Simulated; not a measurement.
**Run report: AlN2H5, geometry relaxation**

System: AlN2H5.
Method: RKS B3LYP-D4/def2-TZVP.

The input holds or restrains some coordinates. It belongs to a series of runs on one base structure; here: pulled along the bonds that form and break, towards end A.

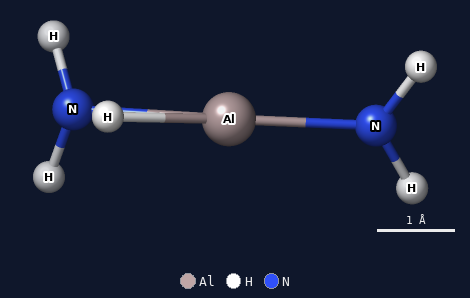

**Figure 1.** The starting structure (ball-and-stick view, seen at a tilt). Sticks mark near contacts.

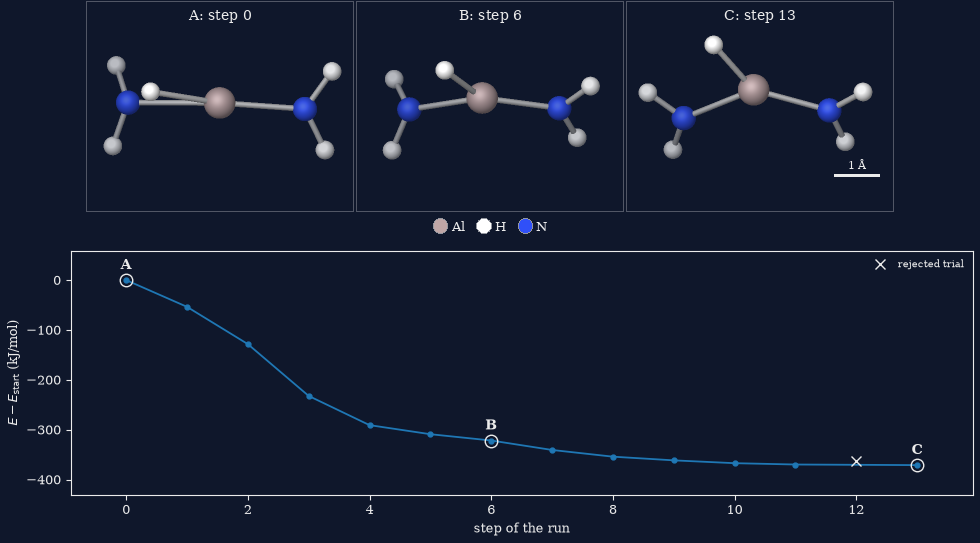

**Figure 2.** Frames of the restrained relaxation (ball-and-stick view, seen at a tilt) above the curves, on which the letters mark them (the first geometry is step 0 here and step 1 in the log).

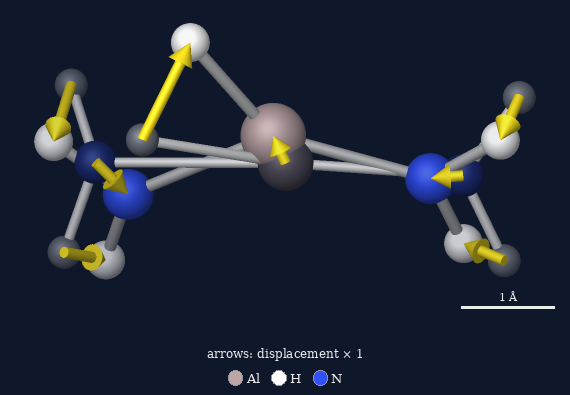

**Figure 3.** Start (faint) and end (solid) with the displacements as yellow arrows, at true length (ball-and-stick view, seen at a tilt). The two geometries are laid on each other by the best rigid fit. Over 13 geometry steps the energy falls by 371.1 kJ/mol. Largest force component: 1.9 eV/Å at the start, 2.3 eV/Å at the end. The line search rejected the trial step at point 12 (counted from 0) and went back. H2 moves most after the best rigid fit: 1.17 Å. Largest moves by element: H 1.17 Å, N 0.52 Å, Al 0.33 Å. Among the contacts that change: Al1–N3 2.120 → 1.843 Å, Al1–H2 1.760 → 1.545 Å, Al1–N6 1.920 → 1.763 Å, N3–H4 1.060 → 1.010 Å. Among the angles that change: H2–Al1–N3 43.0° → 86.0°, N3–Al1–N6 160.6° → 133.8°, Al1–N3–H5 111.7° → 135.5°. (Atoms are counted from 1 in the order of the input.)

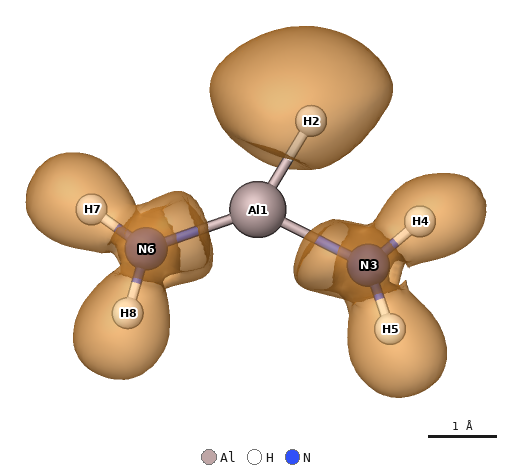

**Figure 4.** Isosurface of the ELF at 0.75 (orange), seen face on. Core shells and regions of very low density are left out. Along the contacts the grid gives the following. Al–N (1.76 Å): the ELF peaks at about 0.90 in the valence shell of N, 0.7 Å from its nucleus, and is about 0.65 at the midpoint.

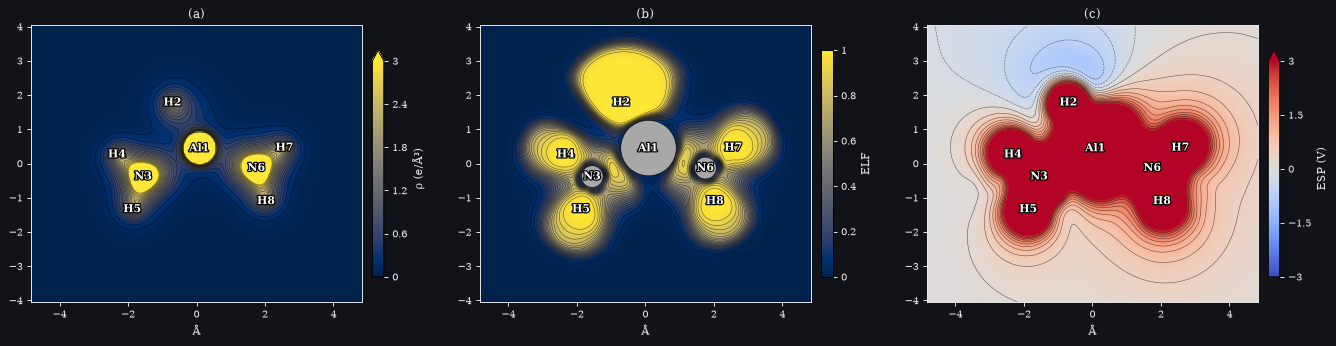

**Figure 5.** (a) electron density; (b) ELF; (c) electrostatic potential on the molecular plane. Grey discs, where drawn, cover atomic cores. Atoms in the plane: Al, H and N. Al–N (1.76 Å): ρ at the midpoint is about 0.87 e/Å³; the ELF peaks at about 0.90 in the valence shell of N, 0.7 Å from its nucleus, and is about 0.65 at the midpoint. Al–N (1.84 Å): ρ at the midpoint is about 0.73 e/Å³; the ELF peaks at about 0.95 in the valence shell of N, 0.6 Å from its nucleus, and is about 0.60 at the midpoint. Al–H (1.54 Å): ρ is about 0.58 e/Å³ halfway; the ELF climbs to about 1 towards the hydrogen.

These pictures come from the run below.

## Input
```yaml
crystal:
  periodic: [false, false, false]
  atoms:
    - { symbol: Al, position_ang: [0.0, 0.0, 0.0] }
    - { symbol: H, position_ang: [1.0441, 0.0, 1.4169] }
    - { symbol: "N", position_ang: [2.084, 0.0, 0.3891] }
    - { symbol: H, position_ang: [2.5506, -0.9179, 0.1373] }
    - { symbol: H, position_ang: [2.5353, 0.9179, 0.1109] }
    - { symbol: "N", position_ang: [-1.6627, 0.0, -0.96] }
    - { symbol: H, position_ang: [-2.3316, -0.8164, -0.8614] }
    - { symbol: H, position_ang: [-1.9118, 0.8164, -1.5886] }
basis:
  gaussian: { orbitals: def2-TZVP }
hamiltonian:
  xc: b3lyp
  dispersion: d4
relax:
  f_tol: 0.15
  max_steps: 25
  restrain:
    - { distance: [1, 2], at: 2.26, k: 30.0 }
    - { distance: [0, 1], at: 1.56, k: 30.0 }
    - { distance: [0, 2], at: 1.92, k: 30.0 }
output:
  orbitals: {}
```

Launch command:
```bash
dft run input.yaml --threads 4 --pin off --max-ram 5120MiB --backend cpu --events-out ev --progress --plain --runs-dir out
```

## Log
```
The last accepted step is kept in [file] (removed where the run ends without a failure and the disk answers)
Engine: dft, aarch64-unknown-linux-gnu
Functional definition: B3LYP
  parameter a0 = 0.2
  parameter ax = 0.72
  parameter ac = 0.81
  exchange = (1 - a0 - ax)*slater_x + ax*b88_x + a0*exact_x
  correlation = (1 - ac)*vwn_rpa_c + ac*lyp_c
789 factors; their error is unknown
mean field evaluation 1: about -9641.2978 eV, gradient 9.3e1 eV
mean field evaluation 2: about -9574.2782 eV, gradient 1.6e2 eV
mean field evaluation 4: about -9657.4066 eV, gradient 2.0e1 eV
mean field evaluation 8: about -9658.3018 eV, gradient 2.8e-1 eV
mean field evaluation 16: about -9658.3019 eV, gradient 6.0e-5 eV
mean field -9658.30192957 eV, -354.9360492794 hartree, gradient 1.1e-5 eV, S^2 0.000000; 0 other end points of the search recorded, 0 dependent functions left out
the calculation of the forces begins
reference -9658.30218944 eV, -354.9360588297 hartree; 16, 16 occupied and 113, 113 virtual orbitals, 789 factors
relax step   1: F+E_penalty+E_count = -9658.45587896 eV  Δ(F+E_penalty+E_count) = +0.000e0 eV  max|allowed force component| = 1.871e0 eV/Å  E_restraint = 10.74976733 eV  max|allowed force component, restraints' pulls added| = 2.038e1 eV/Å  Δτ_max = 0.0000 Å  (29 SCF iters, accepted)
  distance H 1 - N 2 = 1.4621 Å
  distance Al 0 - H 1 = 1.7600 Å
  distance Al 0 - N 2 = 2.1200 Å
these checks for a lower state are left out or cut short: starts, cluster_reference, orbital_swaps, neighbouring_geometries, increment
789 factors; their error is unknown
mean field -9658.85906081 eV, -354.9565234751 hartree, gradient 1.1e-5 eV, S^2 0.000000; 0 other end points of the search recorded, 0 dependent functions left out
[... from here on the field's lines of each further geometry are left out, up to the last ...]
relax step   2: F+E_penalty+E_count = -9659.01148370 eV  Δ(F+E_penalty+E_count) = -5.556e-1 eV  max|allowed force component| = 2.037e0 eV/Å  E_restraint = 4.11846037 eV  max|allowed force component, restraints' pulls added| = 1.375e1 eV/Å  Δτ_max = 0.1969 Å  (36 SCF iters, accepted)
relax step   3: F+E_penalty+E_count = -9659.78638651 eV  Δ(F+E_penalty+E_count) = -7.749e-1 eV  max|allowed force component| = 2.669e0 eV/Å  E_restraint = 0.77054622 eV  max|allowed force component, restraints' pulls added| = 6.913e0 eV/Å  Δτ_max = 0.1949 Å  (35 SCF iters, accepted)
relax step   4: F+E_penalty+E_count = -9660.86367662 eV  Δ(F+E_penalty+E_count) = -1.077e0 eV  max|allowed force component| = 1.867e0 eV/Å  E_restraint = 0.02165154 eV  max|allowed force component, restraints' pulls added| = 1.824e0 eV/Å  Δτ_max = 0.1946 Å  (37 SCF iters, accepted)
relax step   5: F+E_penalty+E_count = -9661.47066718 eV  Δ(F+E_penalty+E_count) = -6.070e-1 eV  max|allowed force component| = 2.622e0 eV/Å  E_restraint = 0.10910554 eV  max|allowed force component, restraints' pulls added| = 8.765e-1 eV/Å  Δτ_max = 0.1943 Å  (30 SCF iters, accepted)
relax step   6: F+E_penalty+E_count = -9661.65940254 eV  Δ(F+E_penalty+E_count) = -1.887e-1 eV  max|allowed force component| = 2.398e0 eV/Å  E_restraint = 0.13953762 eV  max|allowed force component, restraints' pulls added| = 5.497e-1 eV/Å  Δτ_max = 0.2000 Å  (36 SCF iters, accepted)
relax step   7: F+E_penalty+E_count = -9661.79053592 eV  Δ(F+E_penalty+E_count) = -1.311e-1 eV  max|allowed force component| = 1.867e0 eV/Å  E_restraint = 0.12008277 eV  max|allowed force component, restraints' pulls added| = 1.064e0 eV/Å  Δτ_max = 0.1965 Å  (35 SCF iters, accepted)
relax step   8: F+E_penalty+E_count = -9661.98687394 eV  Δ(F+E_penalty+E_count) = -1.963e-1 eV  max|allowed force component| = 1.955e0 eV/Å  E_restraint = 0.13329014 eV  max|allowed force component, restraints' pulls added| = 2.702e-1 eV/Å  Δτ_max = 0.1988 Å  (33 SCF iters, accepted)
relax step   9: F+E_penalty+E_count = -9662.12628372 eV  Δ(F+E_penalty+E_count) = -1.394e-1 eV  max|allowed force component| = 2.022e0 eV/Å  E_restraint = 0.19113521 eV  max|allowed force component, restraints' pulls added| = 9.869e-1 eV/Å  Δτ_max = 0.1960 Å  (29 SCF iters, accepted)
relax step  10: F+E_penalty+E_count = -9662.20286328 eV  Δ(F+E_penalty+E_count) = -7.658e-2 eV  max|allowed force component| = 2.201e0 eV/Å  E_restraint = 0.14981980 eV  max|allowed force component, restraints' pulls added| = 5.485e-1 eV/Å  Δτ_max = 0.2000 Å  (28 SCF iters, accepted)
relax step  11: F+E_penalty+E_count = -9662.26178344 eV  Δ(F+E_penalty+E_count) = -5.892e-2 eV  max|allowed force component| = 2.261e0 eV/Å  E_restraint = 0.14185654 eV  max|allowed force component, restraints' pulls added| = 2.825e-1 eV/Å  Δτ_max = 0.2000 Å  (28 SCF iters, accepted)
relax step  12: F+E_penalty+E_count = -9662.28934030 eV  Δ(F+E_penalty+E_count) = -2.756e-2 eV  max|allowed force component| = 2.342e0 eV/Å  E_restraint = 0.13686847 eV  max|allowed force component, restraints' pulls added| = 7.019e-2 eV/Å  Δτ_max = 0.2000 Å  (29 SCF iters, accepted)
relax step  13: F+E_penalty+E_count = -9662.22489639 eV  Δ(F+E_penalty+E_count) = +6.444e-2 eV  max|allowed force component| = 2.323e0 eV/Å  E_restraint = 0.14121168 eV  max|allowed force component, restraints' pulls added| = 1.806e0 eV/Å  Δτ_max = 0.1960 Å  (29 SCF iters, rejected (line search))
the calculation of the forces begins
reference -9662.13469950 eV, -355.0769009765 hartree; 16, 16 occupied and 113, 113 virtual orbitals, 789 factors
relax step  14: F+E_penalty+E_count = -9662.30187286 eV  Δ(F+E_penalty+E_count) = -1.253e-2 eV  max|allowed force component| = 2.338e0 eV/Å  E_restraint = 0.14624809 eV  max|allowed force component, restraints' pulls added| = 6.915e-2 eV/Å  Δτ_max = 0.0332 Å  (29 SCF iters, accepted)
  distance H 1 - N 2 = 2.3203 Å
  distance Al 0 - H 1 = 1.5446 Å
  distance Al 0 - N 2 = 1.8433 Å
789 factors; their error is unknown
mean field evaluation 128: about -9662.1345 eV, gradient 3.3e-2 eV
mean field -9662.13445410 eV, -355.0768919581 hartree, gradient 5.7e-5 eV, S^2 0.000000; 1 other end points of the search recorded, 0 dependent functions left out
the calculation of the forces begins
reference -9662.13469950 eV, -355.0769009765 hartree; 16, 16 occupied and 113, 113 virtual orbitals, 789 factors
Total energy: -9662.30211827 eV, -355.0830535027 hartree
Atom 0 at     0.080647    -0.213197     0.182577 Å, force     2.338305     0.334015     0.167487 eV/Å
Atom 1 at     0.487741    -0.848177     1.530458 Å, force    -1.179510    -0.617076     0.772083 eV/Å
Atom 2 at     1.866085     0.201245    -0.013086 Å, force    -1.088567     0.231392    -0.913024 eV/Å
Atom 3 at     2.447943    -0.214063     0.700573 Å, force    -0.054337     0.060267    -0.048159 eV/Å
Atom 4 at     2.429562     0.641170    -0.725782 Å, force    -0.024477    -0.011913     0.020367 eV/Å
Atom 5 at    -1.354439     0.084237    -0.796719 Å, force    -0.013448    -0.011247     0.007697 eV/Å
Atom 6 at    -2.293793    -0.157926    -0.522315 Å, force     0.032049     0.004605    -0.011270 eV/Å
Atom 7 at    -1.355846     0.506711    -1.711506 Å, force    -0.010014     0.009958     0.004820 eV/Å
Dipole moment:    -0.256102     0.073608    -0.308204 e Å
```

## Trajectory as extended XYZ (Å, eV, eV/Å), 14 frames, from step=1 to step=14
```
8
Properties=species:S:1:pos:R:3:forces:R:3 step=1 energy=-9658.45588
Al    0.0000    0.0000    0.0000   -1.2299  -0.2167   0.3642
H     1.0441    0.0000    1.4169    0.2048  -0.0177  -0.1001
N     2.0840    0.0000    0.3891   -1.2679   0.0656  -1.5395
H     2.5506   -0.9179    0.1373    0.1369   1.4469   0.3531
H     2.5353    0.9179    0.1109    0.2376  -1.4183   0.4656
N    -1.6627    0.0000   -0.9600    1.1319   0.2426   0.1416
H    -2.3316   -0.8164   -0.8614    0.9013   1.7686  -0.5495
H    -1.9118    0.8164   -1.5886   -0.1146  -1.8711   0.8647
8
Properties=species:S:1:pos:R:3:forces:R:3 step=2 energy=-9659.01148
Al    0.0498   -0.0032    0.0466    0.1773  -0.1577   0.4199
H     0.8736   -0.0003    1.5153   -1.7560  -0.0738   0.4238
N     2.1031   -0.0001    0.2404   -2.0370   0.1117  -1.3046
H     2.5751   -0.9140    0.1294    0.5265   1.2199  -0.2998
H     2.5617    0.9157    0.1041    0.6564  -1.1910  -0.2281
N    -1.6308    0.0013   -0.9484    1.3535   0.0988   0.5163
H    -2.3153   -0.7929   -0.8662    0.9301   1.4880  -0.3016
H    -1.9094    0.7936   -1.5769    0.1493  -1.4959   0.7740
8
Properties=species:S:1:pos:R:3:forces:R:3 step=3 energy=-9659.78639
Al    0.1147   -0.0052    0.0839    0.5817  -0.0818   0.0771
H     0.7044   -0.0032    1.6119   -2.0077  -0.1024   0.3228
N     2.1114    0.0016    0.1052   -2.6693   0.0073  -1.2033
H     2.5898   -0.8969    0.1154    0.5381   0.8547  -0.3065
H     2.5800    0.9005    0.0906    0.7053  -0.7264  -0.2757
N    -1.5963    0.0022   -0.9317    1.5791   0.0235   0.7943
H    -2.2955   -0.7687   -0.8678    0.9026   1.1186  -0.0639
H    -1.9006    0.7698   -1.5632    0.3703  -1.0934   0.6552
8
Properties=species:S:1:pos:R:3:forces:R:3 step=4 energy=-9660.86368
Al    0.1504   -0.0066    0.1046    0.5375  -0.0475  -0.0672
H     0.5151   -0.0190    1.6542   -1.6746  -0.1391   0.4107
N     2.0536    0.0071   -0.0231   -1.8672   0.0828  -1.2447
H     2.5668   -0.8601    0.0898    0.2182   0.5385  -0.1392
H     2.5682    0.8734    0.0648    0.3232  -0.4745  -0.1379
N    -1.5012    0.0035   -0.8842    1.4519   0.0475   0.7012
H    -2.2168   -0.7274   -0.8358    0.5575   0.4053   0.2083
H    -1.8282    0.7291   -1.5262    0.4535  -0.4129   0.2689
8
Properties=species:S:1:pos:R:3:forces:R:3 step=5 energy=-9661.47067
Al    0.0934   -0.0131    0.1310    2.6216  -0.0498   0.9377
H     0.3839   -0.0782    1.6541   -1.4703  -0.2387   0.8654
N     1.9457    0.0259   -0.0619   -1.0802   0.2235  -1.1185
H     2.5002   -0.8145    0.0149    0.0866   0.1827  -0.0975
H     2.5020    0.8648    0.0014    0.1580  -0.1737  -0.1529
N    -1.3653    0.0059   -0.8284   -0.6541   0.1357  -0.6319
H    -2.1119   -0.6717   -0.7333    0.0843   0.1589   0.1811
H    -1.6401    0.6808   -1.5336    0.2540  -0.2385   0.0166
8
Properties=species:S:1:pos:R:3:forces:R:3 step=6 energy=-9661.65940
Al    0.0780   -0.0099    0.1911    2.3981  -0.1913   0.5973
H     0.3559   -0.2028    1.7020   -1.4745  -0.2873   0.8366
N     1.9216    0.0595   -0.0042   -0.7210   0.3174  -0.9092
H     2.4964   -0.7738   -0.0639   -0.0890   0.2573  -0.1037
H     2.4858    0.8963   -0.0572    0.0603  -0.1877  -0.2202
N    -1.3431    0.0017   -0.8374   -0.5497   0.1392  -0.4417
H    -2.1705   -0.5524   -0.6308    0.2038   0.3236   0.0277
H    -1.5163    0.5815   -1.6553    0.1720  -0.3712   0.2131
8
Properties=species:S:1:pos:R:3:forces:R:3 step=7 energy=-9661.79054
Al    0.0661   -0.0449    0.2562    1.8673  -0.0979   0.1918
H     0.3029   -0.3319    1.7588   -1.4454  -0.3535   0.7228
N     1.9171    0.0939    0.1403    0.6251   0.8880  -1.5403
H     2.4857   -0.7082   -0.1662   -0.5023   0.3414   0.1873
H     2.4529    0.9244   -0.1960   -0.7416  -0.8442   0.2191
N    -1.3245   -0.0020   -0.8508    0.2505  -0.1152   0.6263
H    -2.2116   -0.3961   -0.5613    0.0338   0.2393  -0.1911
H    -1.3808    0.4648   -1.7368   -0.0875  -0.0580  -0.2158
8
Properties=species:S:1:pos:R:3:forces:R:3 step=8 energy=-9661.98687
Al    0.0862   -0.1290    0.2398    1.9548   0.2406   0.4398
H     0.3294   -0.5230    1.7111   -1.2996  -0.6350   0.7119
N     1.9155    0.1981    0.1635   -0.3519   0.3363  -1.3614
H     2.4697   -0.6499    0.0222   -0.1311   0.1961   0.2702
H     2.3845    0.9234   -0.3802   -0.1810  -0.2138  -0.0526
N    -1.3153    0.0354   -0.8180    0.0037   0.0141   0.0833
H    -2.2475   -0.2208   -0.5247    0.0361   0.0796  -0.0745
H    -1.3147    0.3658   -1.7696   -0.0310  -0.0180  -0.0167
8
Properties=species:S:1:pos:R:3:forces:R:3 step=9 energy=-9662.12628
Al    0.0895   -0.1277    0.2417    2.0220   0.1511   0.4508
H     0.3676   -0.6615    1.6706   -1.1910  -0.6077   0.5613
N     1.9025    0.2619    0.1446   -0.2096  -0.1007  -1.3935
H     2.4674   -0.6094    0.2139   -0.4604   0.9658   0.1082
H     2.3631    0.8894   -0.5263   -0.1777  -0.5131   0.2584
N    -1.3187    0.0691   -0.8014   -0.0524   0.0485  -0.0979
H    -2.2605   -0.1700   -0.5270    0.0529   0.0434   0.0067
H    -1.3031    0.3484   -1.7720    0.0163   0.0128   0.1060
8
Properties=species:S:1:pos:R:3:forces:R:3 step=10 energy=-9662.20286
Al    0.0836   -0.1596    0.2278    2.2012   0.2197   0.4624
H     0.4246   -0.7359    1.6267   -1.1969  -0.6485   0.6061
N     1.8777    0.2821    0.1134   -0.6383   0.0275  -1.2049
H     2.4699   -0.5082    0.3864   -0.2558   0.4903   0.0545
H     2.3509    0.8023   -0.6219   -0.0225  -0.1758   0.1116
N    -1.3243    0.0779   -0.7993   -0.1262   0.0440  -0.1061
H    -2.2689   -0.1538   -0.5319    0.0270   0.0271   0.0081
H    -1.3055    0.3953   -1.7571    0.0116   0.0157   0.0683
8
Properties=species:S:1:pos:R:3:forces:R:3 step=11 energy=-9662.26178
Al    0.0799   -0.1984    0.2099    2.2609   0.3886   0.2774
H     0.4643   -0.7989    1.5804   -1.1762  -0.6858   0.7231
N     1.8600    0.2749    0.0650   -0.8534   0.0386  -1.0379
H     2.4703   -0.3837    0.5429   -0.1810   0.2750  -0.0208
H     2.3695    0.7221   -0.6873   -0.0007  -0.0420   0.0552
N    -1.3371    0.0869   -0.7963   -0.0520  -0.0055  -0.0324
H    -2.2822   -0.1386   -0.5283    0.0076   0.0138  -0.0054
H    -1.3169    0.4357   -1.7422   -0.0051   0.0173   0.0408
8
Properties=species:S:1:pos:R:3:forces:R:3 step=12 energy=-9662.28934
Al    0.0801   -0.2029    0.1833    2.3421   0.2970   0.1738
H     0.4865   -0.8468    1.5270   -1.1817  -0.6215   0.7721
N     1.8682    0.2177   -0.0003   -1.1425   0.2322  -0.9414
H     2.4534   -0.2411    0.6821   -0.0497   0.0454   0.0114
H     2.4322    0.6558   -0.7125   -0.0097   0.0160  -0.0263
N    -1.3566    0.0682   -0.8031    0.0492   0.0367   0.0086
H    -2.2991   -0.1365   -0.5119    0.0097  -0.0131  -0.0031
H    -1.3568    0.4855   -1.7204   -0.0176   0.0074   0.0048
8
Properties=species:S:1:pos:R:3:forces:R:3 step=13 energy=-9662.22490 accepted=F
Al    0.0820   -0.2272    0.1589    2.3232   0.2898   0.1133
H     0.5017   -0.8894    1.4906   -1.1892  -0.5625   0.7871
N     1.8740    0.1461   -0.0655    0.0300  -0.1753   0.8986
H     2.4365   -0.0926    0.8090   -1.1359   0.4471  -1.7977
H     2.4699    0.5968   -0.7445   -0.0844   0.0150  -0.0029
N    -1.3676    0.0718   -0.8015    0.0593   0.0673  -0.0916
H    -2.3059   -0.1443   -0.5055    0.0066  -0.0296  -0.0070
H    -1.3827    0.5388   -1.6973   -0.0096  -0.0519   0.1002
8
Properties=species:S:1:pos:R:3:forces:R:3 step=14 energy=-9662.30187
Al    0.0806   -0.2132    0.1826    2.3383   0.3340   0.1675
H     0.4877   -0.8482    1.5305   -1.1795  -0.6171   0.7721
N     1.8661    0.2012   -0.0131   -1.0886   0.2314  -0.9130
H     2.4479   -0.2141    0.7006   -0.0543   0.0603  -0.0482
H     2.4296    0.6412   -0.7258   -0.0245  -0.0119   0.0204
N    -1.3544    0.0842   -0.7967   -0.0134  -0.0112   0.0077
H    -2.2938   -0.1579   -0.5223    0.0320   0.0046  -0.0113
H    -1.3558    0.5067   -1.7115   -0.0100   0.0100   0.0048
```

## Key numbers

- outcome: converged under the restraints of the input
- total energy: −9662.3021 eV
- mean-field energy: −9662.1347 eV
- largest force (length of the vector) at the end, held atoms and coordinates included: 2.368 eV/Å
- hardware: 4 threads of Arm Neoverse V1, 24 GiB of memory available, shared host
- wall time: 15 s (CPU time 57 s)
- peak memory: 0.21 GiB
